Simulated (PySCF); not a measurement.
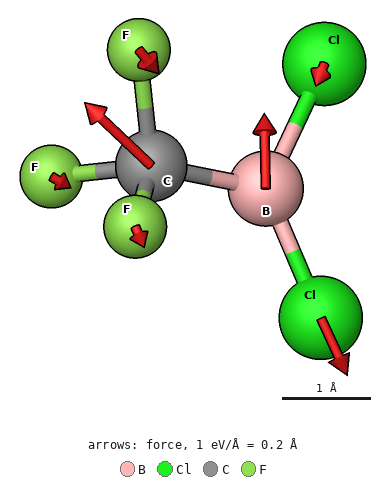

Starting geometry of BCCl2F3 with the computed forces as red arrows. The picture is a ball-and-stick view, seen at a tilt.

The start comes from GFN2-xTB. Its atoms were then displaced at random by about 0.03 Å.

Level of theory: PySCF 2.14.0, density-fitted response routines, PBE0-D3(BJ)/def2-SVP geometry optimisation, gas phase. 

Is this structure relaxed? If not, where do the atoms go?

It isn't relaxed: the largest force vector, on the C atom, is 5.56 eV/Å. The final displacements follow the starting forces only in part (cosine between the two patterns 0.57). A Cl atom moves most after the best rigid fit: 0.11 Å. By element the largest moves are Cl 0.11 Å, C 0.10 Å, F 0.09 Å, B 0.08 Å. Some distances before and after: B–Cl 1.613 → 1.729 Å, B–Cl 1.818 → 1.729 Å, C–F 1.415 → 1.335 Å, B–C 1.561 → 1.615 Å. Bond angles that change, for instance: F–C–F 100.2° → 107.7°, B–C–F 114.5° → 108.4°, F–C–F 102.2° → 107.5°. The energy falls by 57.1 kJ/mol in 11 geometry steps.

The PBE0-D3(BJ)/def2-SVP geometry optimisation behind this (7 atoms in its input) took 1.8 min (wall time) on one thread of Intel Xeon at 2.5 GHz, with a peak memory of 0.42 GiB. The host was shared, so the time is rough.
